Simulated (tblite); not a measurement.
## Frequency calculation of C3H13NO2SSi2

- system: C3H13NO2SSi2
- method: GFN2-xTB harmonic vibrations, gas phase (tblite 0.8.0)

It belongs to a series of runs on one base structure; here: H replaced by N(CH3)2.

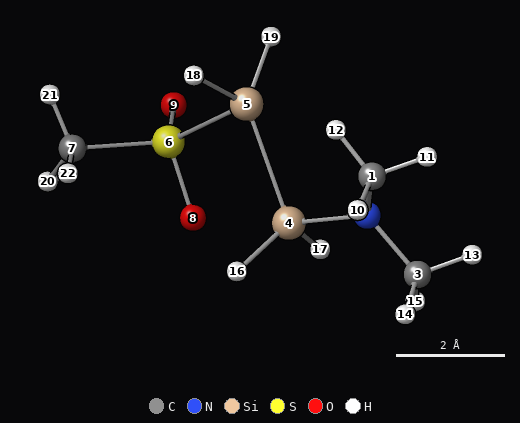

Fig. 1: The structure (ball-and-stick view, seen at a tilt; atoms are numbered from 1 in the order of the input).

## The input
```
{"job": {"kind": "ir", "xc": "GFN2-xTB", "basis": "xTB"}, "charge": 0, "multiplicity": 1}
C     -2.405877    -0.505493     1.240592
N     -2.061942     0.030086    -0.049566
C     -3.171795     0.737768    -0.628498
Si    -0.448506     0.512419    -0.516625
Si     0.806047    -1.277054     0.330152
S      2.468316    -0.353627    -0.778361
C      3.880006     0.412190     0.108536
O      1.698095     0.812792    -1.281694
O      3.033373    -1.195091    -1.814453
H     -2.650542     0.287060     1.958854
H     -3.278375    -1.159146     1.150768
H     -1.575568    -1.087991     1.639476
H     -4.042655     0.080992    -0.699401
H     -3.450534     1.612174    -0.027884
H     -2.909244     1.080267    -1.624102
H     -0.071993     1.764258     0.174488
H     -0.637928     0.601790    -1.960782
H      1.458445    -1.309638     1.658901
H      0.957725    -2.681275    -0.067544
H      4.407174     1.031233    -0.605089
H      4.514963    -0.382380     0.477312
H      3.470404     1.008052     0.913286
```

The first line tells a small driver script what to run in tblite; the rest is the geometry in Å.

Run on 1 CPU thread, shared host.

Launched with:
```bash
OMP_NUM_THREADS=1 python <driver script> task.json out
```

## What the program printed
```
mode    cm-1     km/mol
  1      24.2      0.88
  2      43.1      3.88
  3      51.1     24.99
  4     108.0      0.32
  5     113.8      2.63
  6     114.3      0.62
  7     123.7      2.81
  8     184.8      3.44
  9     193.1      0.64
 10     203.8      1.09
 11     262.6      6.53
 12     280.7     11.22
 13     281.9      1.82
 14     299.4     10.47
 15     361.0     78.82
 16     394.8     12.25
 17     397.8      8.15
 18     439.2     44.77
 19     455.2     49.48
 20     508.4     51.96
 21     561.4     30.23
 22     627.5    277.65
 23     665.2    273.93
 24     694.3    210.85
 25     710.8     71.98
 26     780.5     77.75
 27     826.5    125.53
 28     833.2    145.18
 29     838.3     22.79
 30     852.3    246.42
 31    1017.4    216.84
 32    1026.0    142.81
 33    1056.6      4.29
 34    1087.9      0.98
 35    1130.7      6.38
 36    1171.9    421.79
 37    1209.7     56.74
 38    1241.5     23.40
 39    1287.1     52.99
 40    1417.2      0.08
 41    1426.4      1.68
 42    1429.4      0.32
 43    1435.7     11.02
 44    1481.7      1.10
 45    1492.2      3.29
 46    1502.1      7.49
 47    1511.2      1.59
 48    2094.2    107.21
 49    2112.8    376.82
 50    2232.7    174.19
 51    2277.6    196.35
 52    2884.3     57.89
 53    2890.1     75.67
 54    2946.0     30.46
 55    2953.4     91.60
 56    2991.6     61.67
 57    3050.4     27.21
 58    3062.1      5.61
 59    3085.7     12.32
 60    3086.4      2.67
```

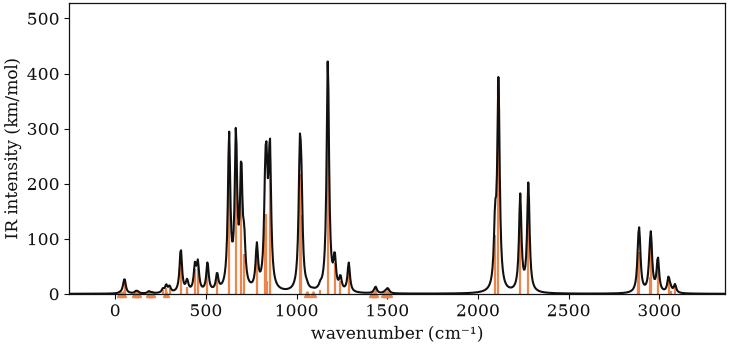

Fig. 2: Harmonic infrared spectrum, unscaled: sticks (degenerate modes added up, dark ones marked on the axis) with a Lorentzian envelope of 16 cm⁻¹ full width, scaled to the tallest stick. 60 modes from 24 to 3086 cm⁻¹, none imaginary. The strongest line is at 1172 cm⁻¹ (422 km/mol).

## Results in brief

```tsv
quantity	value
outcome	converged
total energy	−838.6233 eV
zero-point energy	99.8170 kcal/mol
wall time	1.2 s
peak memory	0.18 GiB
```

Hardware: one thread of Intel Xeon 6975P-C. The machine was shared with other jobs.
